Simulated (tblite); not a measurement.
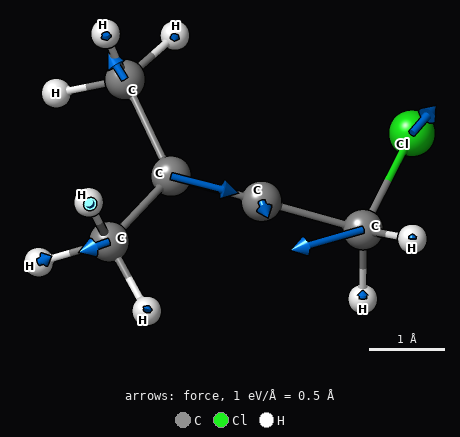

Starting geometry of C$_{5}$H$_{8}$Cl (multiplicity 2) with the computed forces as blue arrows. Style: ball-and-stick. Shown from a free direction.

All numbers below come from GFN2-xTB geometry optimisation, gas phase in tblite. 

Is this structure relaxed? If not, where do the atoms go?

It isn't relaxed: the largest force vector, on a C atom, is 2.23 eV/Å. The final displacements have little in common with the starting forces (cosine between the two patterns 0.17). The largest move after the best rigid fit is that of the Cl atom, 0.44 Å. By element the largest moves are Cl 0.44 Å, H 0.32 Å, C 0.32 Å. Among the contacts that change: C–Cl 1.774 → 1.964 Å, C–C 1.465 → 1.387 Å, C–C 1.491 → 1.516 Å, C–H 1.106 → 1.089 Å. Bond angles that change, for instance: C–C–C 179.4° → 160.0°, Cl–C–H 108.5° → 100.7°, Cl–C–H 107.5° → 100.7°. Over 45 geometry steps the energy falls by 6.78 kcal/mol. Cost: 0.27 s on 1 thread of Arm Neoverse V1, on a shared host.
